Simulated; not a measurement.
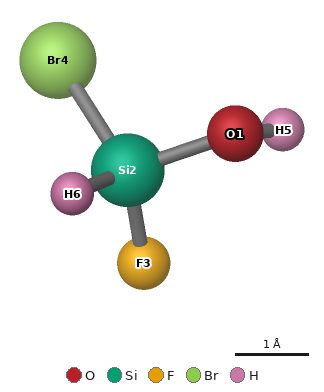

SiH$_{2}$OBrF (coarse preliminary run), before the relaxation. Style: ball-and-stick. Shown at a tilt.

Method: RKS PBE-D4/def2-SVP.

The input:
```yaml
crystal:
  periodic: [false, false, false]
  atoms:
    - {symbol: O, position_ang: [0.638400, 1.120100, -0.230000]}
    - {symbol: Si, position_ang: [0.057800, -0.330200, 0.241200]}
    - {symbol: F, position_ang: [0.243700, -1.318700, -1.008500]}
    - {symbol: Br, position_ang: [-2.020000, -0.164800, 0.676800]}
    - {symbol: H, position_ang: [0.302500, 1.406400, -1.149900]}
    - {symbol: H, position_ang: [0.819600, -0.776700, 1.424200]}
basis:
  gaussian: {orbitals: def2-SVP}
hamiltonian: {xc: pbe, dispersion: d4}
relax: {f_tol: 0.03, max_steps: 250}
```

> What does the optimiser find from here?

H5 moves most after the best rigid fit: 0.21 Å. Largest moves by element: H 0.21 Å, F 0.18 Å, O 0.13 Å, Br 0.08 Å, Si 0.05 Å. Among the contacts that change: Si2–Br4 2.129 → 2.229 Å, O1–H5 1.020 → 0.974 Å, Si2–F3 1.604 → 1.630 Å, O1–Si2 1.632 → 1.654 Å. Among the angles between lasting bonds that change: O1–Si2–F3 106.3° → 110.9°, Si2–O1–H5 113.1° → 117.0°, F3–Si2–H6 112.2° → 109.4°. Among other motions, groups turn about O1–Si2 by about 20°. The optimiser took 8 steps. The run took about 27 core-seconds on a shared host.

Final geometry:

```xyz
6

O     0.7235    1.0990   -0.3191
Si    0.0888   -0.3373    0.2007
F     0.2317   -1.4857   -0.9479
Br   -2.0902   -0.1579    0.6352
H     0.2402    1.5670   -1.0233
H     0.8480   -0.7489    1.4081
```

After the run, drawn alike:

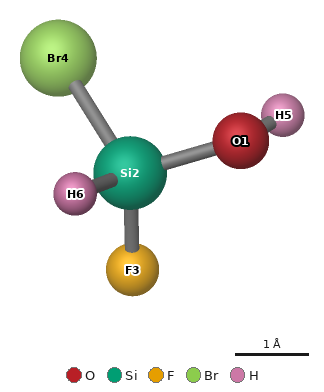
